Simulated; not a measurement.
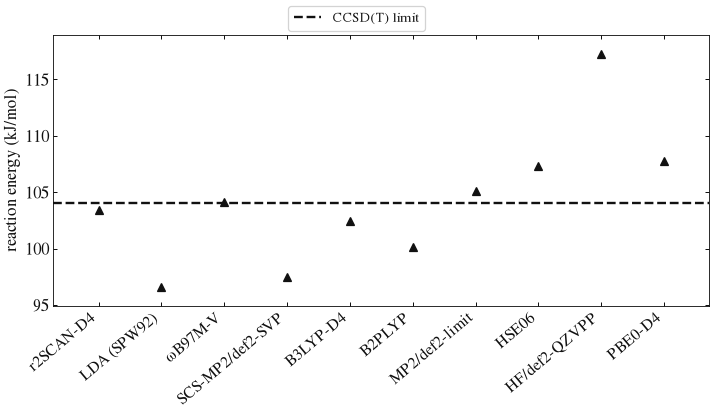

Electronic reaction energy of CdH₂S₂ ([SH][Cd][SH]) + NH₃ (N) → CdNH₃S ([NH2][Cd][SH]) + H₂S (S) (SMILES in brackets) at several levels (functionals in def2-TZVPP unless a basis is named), isolated molecules at PBE0-D4 triple-zeta geometries, minima by their frequencies, no zero-point or thermal terms. The line is frozen-core CCSD(T) at the basis limit (MP2 extrapolated from triple and quadruple zeta, plus CCSD(T) less MP2 in a smaller set). B2PLYP holds a correlation term that converges slowly with the basis, so part of the distance to the limit is basis error. No dispersion term is added to B2PLYP and HSE06. The distance of SCS-MP2/def2-SVP to the limit includes basis error. Core potentials past Kr. The limit lies 6.7 kJ/mol from CCSD(T)/def2-TZVPP, so the line itself is uncertain by a part of that.

> What range do the values span, the line included?

From 96.6 kJ/mol (LDA (SPW92)) to 117.3 kJ/mol (HF/def2-QZVPP).

> Give the values.

| level | kJ/mol | less CCSD(T) limit |
| --- | --- | --- |
| r2SCAN-D4 | 103.4 | −0.5 |
| LDA (SPW92) | 96.6 | −7.4 |
| ωB97M-V | 104.1 | 0.1 |
| SCS-MP2/def2-SVP | 97.5 | −6.5 |
| B3LYP-D4 | 102.4 | −1.6 |
| B2PLYP | 100.1 | −3.9 |
| MP2/def2-limit | 105.1 | 1.1 |
| HSE06 | 107.3 | 3.3 |
| HF/def2-QZVPP | 117.3 | 13.3 |
| PBE0-D4 | 107.8 | 3.8 |
| CCSD(T) limit | 104.0 | 0.0 |

Known limits of this run: outer-core shells are correlated without core-valence functions, which makes the correlated values less sure.
